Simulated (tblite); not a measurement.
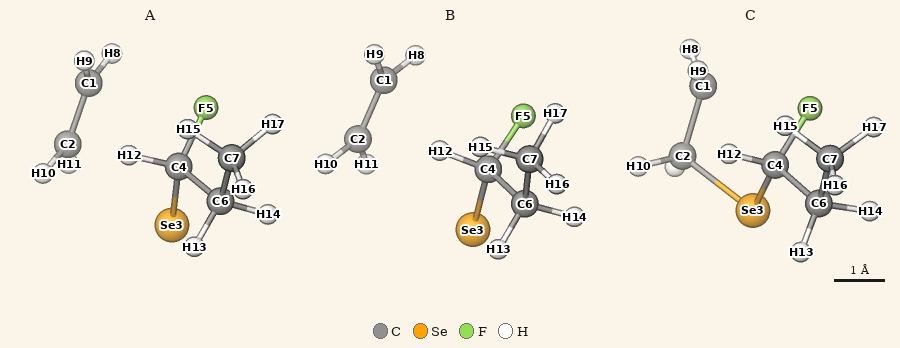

3 geometries from one relaxation of C$_{5}$H$_{10}$FSe (multiplicity 2), in shuffled order. The picture is a ball-and-stick view, seen from a free direction.

These are results of tblite, GFN2-xTB geometry optimisation, gas phase, not measurements. 

> Put them in the order of the run, from the start to the converged end.

C, A, B. They are steps 0, 20, 69, at +113.5 kJ/mol, +9.45 kJ/mol relative to the last. H9 moves most after the best rigid fit: 0.62 Å. By element the largest moves are H 0.62 Å, C 0.61 Å, Se 0.56 Å, F 0.36 Å. Near-neighbour distances that change, for instance: C2–Se3 1.959 → 3.093 Å, C1–Se3 2.758 → 3.574 Å, C1–C2 1.499 → 1.322 Å, Se3–C4 1.939 → 1.976 Å. Bonds break: C2–Se3 (1.96 → 3.09 Å). Among the angles between lasting bonds that change: C1–C2–H10 107.4° → 122.1°, C1–C2–H11 113.5° → 121.8°, C2–C1–H9 114.0° → 122.1°. Groups turn about C6–C7 by about 35°. The energy falls by 113.5 kJ/mol in 69 geometry steps. The run took 0.36 s on 1 thread of Arm Neoverse V2, on a shared host.
